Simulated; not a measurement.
## Electronic structure of BAsF (slab) in real space

Input file:

```
crystal:
  lattice:
    - [3.3752582031, 0.0, 0.0]
    - [-1.6876291016, 2.9230593482, 0.0]
    - [0.0, 0.0, 17.3]
  atoms:
    - { symbol: B, position: [0.3333333333, 0.6666666667, 0.2312138728] }
    - { symbol: As, position: [0.6666666667, 0.3333333333, 0.2312138728] }
    - { symbol: F, position: [0.3333333333, 1.1666666667, 0.3757225434], spin: 1.0 }
basis:
  ecutwfc: 420
kpoints:
  mp_grid: { grid: [9, 9, 1] }
hamiltonian:
  xc: pbe
  dispersion: d3bj
scf:
  occupations: { method: gaussian, width: 0.05 }
output:
  forces: true
  eigenvalues: true
  populations: true
  write_density: true
  write_potential: true
  elf: true
  volumetric_format: npy
magnetization:
  spin_polarized: true
efield:
  axis: 3
  dipole_correction: true
  ramp_width: 0.04
```

Run with:

```sh
dft run input.yaml --threads 1 --pin off --max-ram 3072MiB --backend cpu --events-out ev --progress --plain --runs-dir out
```

Not relaxed (largest force 1.3 eV/Å); spin-polarised.

These are results of DFT PBE+D3(BJ), scalar-relativistic, plane waves, PAW, not measurements.

In a PAW calculation such maps are meaningful between the atoms, not at the nuclei.

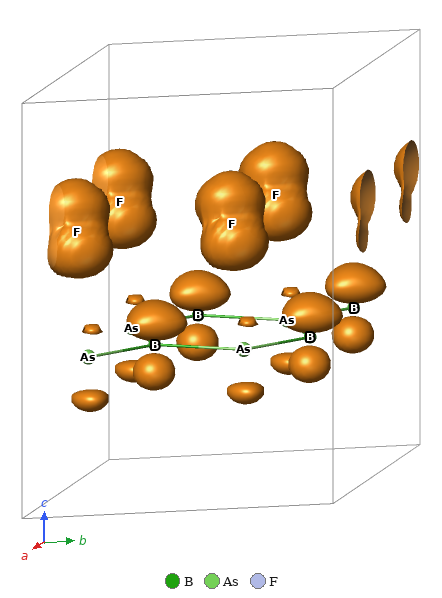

Figure 1. Isosurface of the spin density (up minus down) at +0.03 e/Å³ (orange), seen slightly off an axis. Sticks mark near contacts.

Which atoms carry the moments, and with what signs?

Answer. The spin density sits on F: +0.6 μB in one cell of 3 atoms, with smaller moments on B (up to +0.06 μB): a single local moment. The cell of the calculation (3 atoms) carries 0.9 μB of net spin moment.

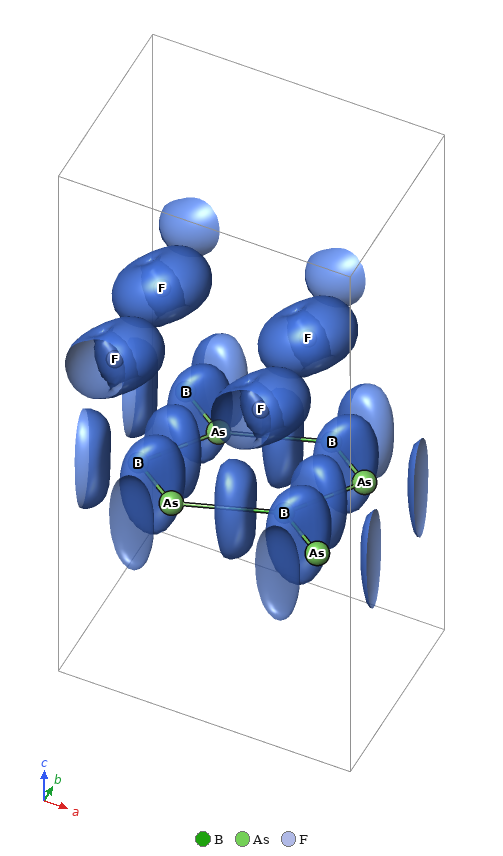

Figure 2. Isosurface of the ELF at 0.75 (blue), seen at an oblique angle. Core shells and regions of very low density are left out. Sticks mark near contacts.

Describe the localisation domains.

Answer. The ELF exceeds this value in three regions between bonded As–B atoms and one region wrapped around F (its valence shell), counted in one cell of 3 atoms. Counts are for one cell; the picture repeats the cell along the surface. Along the contacts the grid gives the following. B–As (1.95 Å): the ELF peaks at about 0.90 between the atoms. As–F (2.68 Å): the ELF is about 0.20 at the midpoint; no localised pair shows between them.

Does the calculation give a band gap?

Answer. It is gapless in this calculation (a metal or semimetal).

The PBE+D3(BJ) single point behind this (3 atoms in its input) needed 35 s of wall time on one thread of Intel Xeon 6975P-C (Granite Rapids), with a peak memory of 0.52 GiB. The host was shared, so the time is rough. The program was a development build.
